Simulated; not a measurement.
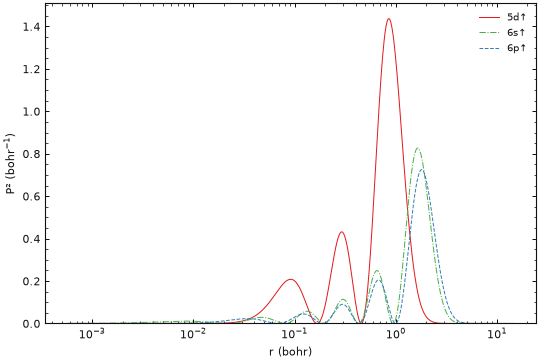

System: the actinium ion Ac²⁺, configuration [Rn] 7p1 (high spin). Theory: non-relativistic Kohn-Sham, SCAN, spin-polarised, spherical densities, point nucleus (computed with the in-house radial solver).

The plot shows the radial probability densities P² of 6p up, 5d up and 6s up.

What does the plot show?

5d up: outer maximum at 0.853 bohr, ⟨r⟩ = 0.952 bohr, 2 nodes, eigenvalue −104.0 eV; 6s up: outer maximum at 1.65 bohr, ⟨r⟩ = 1.78 bohr, 5 nodes, eigenvalue −47.9 eV; 6p up: outer maximum at 1.80 bohr, ⟨r⟩ = 1.99 bohr, 4 nodes, eigenvalue −34.9 eV.

Run time: the run behind this took 0.42 s on one thread of Arm Neoverse N1. The host was shared with other jobs, which can slow a run.
